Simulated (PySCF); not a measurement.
**C₂H₁₀AsNSi: NMR shielding calculation**

System: C₂H₁₀AsNSi, SMILES CC[AsH][SiH2]N.
Method: GIAO HSE06/6-311G** NMR shielding, non-relativistic, gas phase (PySCF 2.14.0).

The geometry comes from this level: GFN2-xTB. Figures and captions count atoms from 1; the log counts them from 0 in places.

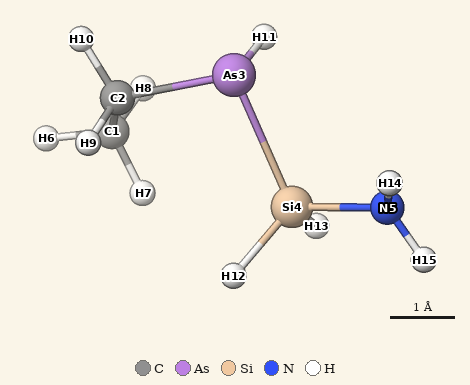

The structure as given in the input (ball-and-stick view, seen at a tilt; atoms are numbered from 1 in the order of the input).

Summary:

```tsv
quantity	value
outcome	converged
total energy	−2661.839206 hartree
HOMO	−6.48 eV
LUMO	−0.35 eV
dipole moment	0.92 D
isotropic shielding, C	164.9 to 170.8 ppm
isotropic shielding, As	1682.3 ppm
isotropic shielding, Si	377.0 ppm
isotropic shielding, N	264.5 ppm
isotropic shielding, H	26.4 to 32.1 ppm
hardware	1 CPU thread, shared host
wall time	44 s
peak memory	1 GiB
```

Notes:

Settings chosen away from the usual ones: HSE06/6-311G**. Spin–orbit coupling is left out, which matters for the heavy atoms.

The input:
```
{"job": {"kind": "nmr", "xc": "HSE06", "basis": "6-311G**", "pop": true}, "charge": 0, "multiplicity": 1}
C     -2.001184    -0.639294     0.075281
C     -1.640870     0.797919    -0.272228
As     0.014698     1.020181    -1.349023
Si     1.444828    -0.203595     0.020561
N      3.025957     0.182948    -0.556430
H     -2.951898    -0.683931     0.607445
H     -1.236841    -1.090914     0.705686
H     -2.092008    -1.239294    -0.830390
H     -1.516455     1.382965     0.645301
H     -2.469003     1.256399    -0.823986
H     -0.267189    -0.155350    -2.248636
H      1.225185     0.137149     1.449328
H      1.408568    -1.671925    -0.048146
H      3.227966     1.138544    -0.806033
H      3.823833    -0.223812    -0.096299
```

The first line tells a small driver script what to run in PySCF; the rest is the geometry in Å.

Launched with:
```bash
OMP_NUM_THREADS=1 python <driver script> task.json out
```

The program's output:
```
coarse grid: 53944 points
cycle   1  E = -2661.7493157761  dE = -2.134e+00  |g| = 1.652e+00  |ddm| = 2.869e+00
cycle   2  E = -2661.6815846815  dE =  6.773e-02  |g| = 1.078e+00  |ddm| = 1.151e+00
cycle   3  E = -2661.7902376662  dE = -1.087e-01  |g| = 5.180e-01  |ddm| = 1.069e+00
cycle   4  E = -2661.8379188171  dE = -4.768e-02  |g| = 8.413e-02  |ddm| = 4.123e-01
cycle   5  E = -2661.8391025545  dE = -1.184e-03  |g| = 1.349e-02  |ddm| = 7.092e-02
cycle   6  E = -2661.8391317288  dE = -2.917e-05  |g| = 4.680e-03  |ddm| = 1.351e-02
cycle   7  E = -2661.8391381662  dE = -6.437e-06  |g| = 9.700e-04  |ddm| = 5.890e-03
final grid: 112128 points
cycle   8  E = -2661.8392050557  dE =  4.430e-07  |g| = 1.766e-03  |ddm| = 3.299e-03
cycle   9  E = -2661.8392038931  dE =  1.163e-06  |g| = 2.852e-03  |ddm| = 3.720e-03
cycle  10  E = -2661.8392060008  dE = -2.108e-06  |g| = 1.257e-04  |ddm| = 2.271e-03
cycle  11  E = -2661.8392060047  dE = -3.867e-09  |g| = 2.973e-05  |ddm| = 1.594e-04
cycle  12  E = -2661.8392060049  dE = -1.905e-10  |g| = 7.980e-06  |ddm| = 3.110e-05
```

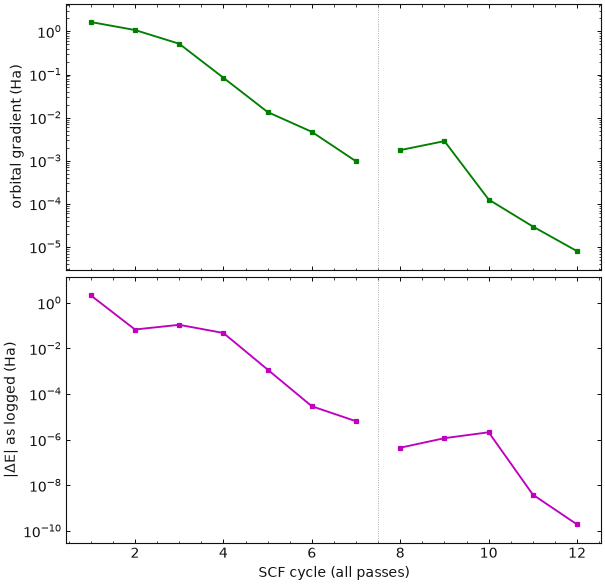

Convergence of the self-consistent field: orbital gradient and size of the energy change against the SCF cycle. The dotted line marks the change from a coarse to the final integration grid. The first 7 cycles use a coarse grid, the final grid takes over at cycle 8, and the field converges after 12 cycles in all.

```
converged SCF energy = -2661.8392060049

GIAO shielding tensors (ppm)
atom      isotropic    diamagn.    paramagn.     s11        s22        s33       span
  0 C      164.934     247.004     -82.070    146.678    158.938    189.186     42.508
  1 C      170.792     245.221     -74.429    163.111    166.449    182.816     19.706
  2 As    1682.252    2877.864   -1195.612   1466.815   1574.776   2005.164    538.349
  3 Si     377.023     879.607    -502.585    324.739    358.521    447.808    123.070
  4 N      264.470     316.209     -51.738    224.055    259.482    309.874     85.818
  5 H       30.441      29.567       0.874     25.066     27.305     38.952     13.886
  6 H       30.922      31.396      -0.473     25.890     31.321     35.556      9.666
  7 H       30.808      30.842      -0.034     26.659     29.650     36.114      9.455
  8 H       30.555      30.828      -0.273     25.736     28.633     37.296     11.560
  9 H       30.335      29.747       0.588     24.158     28.939     37.909     13.751
 10 H       28.964      30.893      -1.930     22.703     24.985     39.203     16.500
 11 H       26.452      30.753      -4.301     21.848     26.309     31.200      9.352
 12 H       26.418      30.427      -4.009     22.473     25.989     30.792      8.320
 13 H       32.136      29.992       2.144     23.999     30.693     41.714     17.715
 14 H       32.107      29.006       3.101     23.891     27.873     44.557     20.667
```

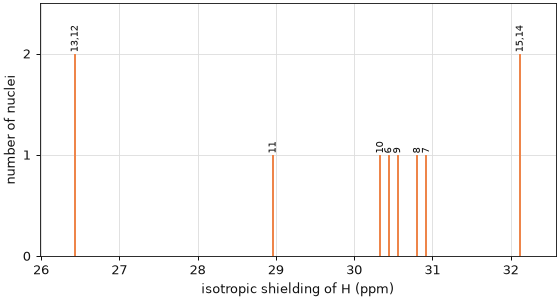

Isotropic shieldings of the hydrogen nuclei in this fixed geometry, labelled by atom number; shielding grows to the right, so chemical shift grows to the left. The least shielded is H13 (26.4 ppm), the most shielded H14 (32.1 ppm).

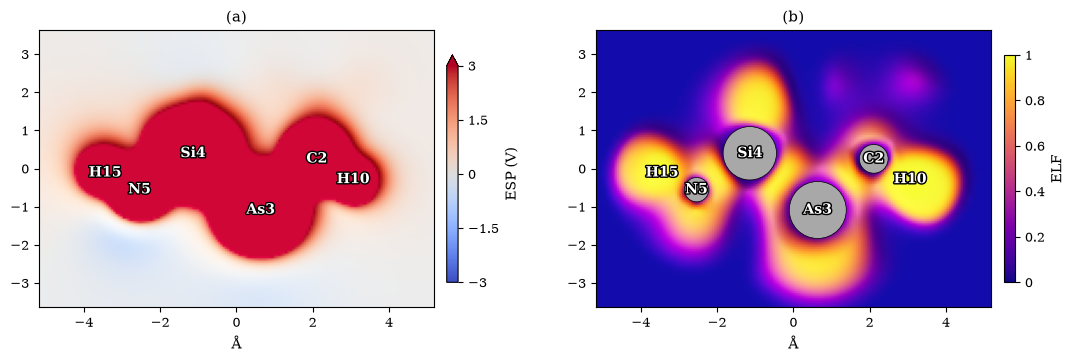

(a) electrostatic potential; (b) ELF on the plane of atoms As3, C2 and H10. Grey discs, where drawn, cover atomic cores. Si–N (1.73 Å): the ELF peaks at about 0.90 between the atoms, which marks a shared but strongly polarised pair. C–As (1.99 Å): the ELF peaks at about 0.90 between the atoms, which marks localised, shared-pair bonding. Si–As (2.33 Å): the ELF peaks at about 0.95 between the atoms, as expected for localised, shared-pair bonding.

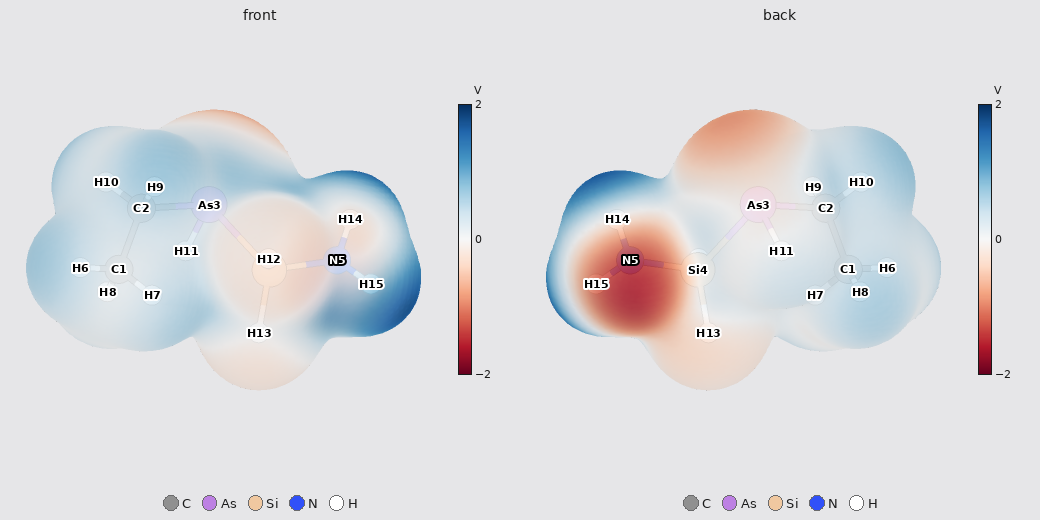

The electrostatic potential painted on the density surface at 0.002 e/bohr³, seen at a tilt and from behind; red is negative and blue positive. A positive charge is drawn to the negative regions and a negative charge to the positive ones. Its dipole moment is 0.92 D.

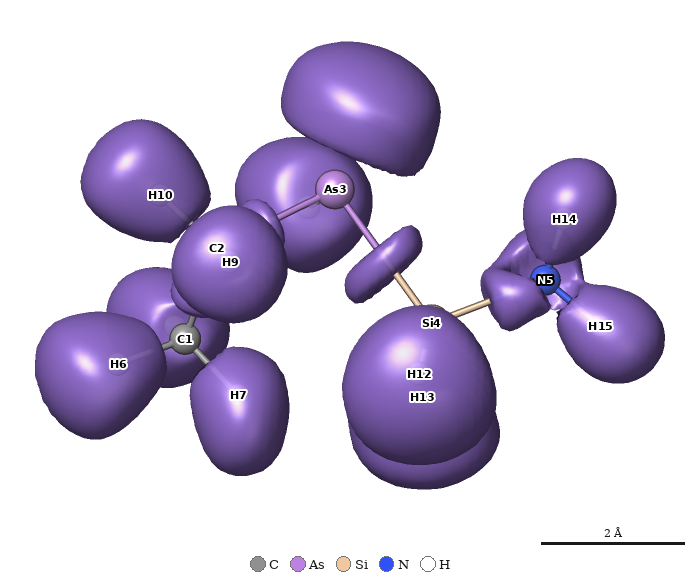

Isosurface of the electron localisation function at 0.8 (purple), seen face on. Only the valence region is drawn (cores and ρ < 0.01 e/Å³ removed).

Hardware used: one thread of Arm Neoverse V2. The machine was shared with other jobs.
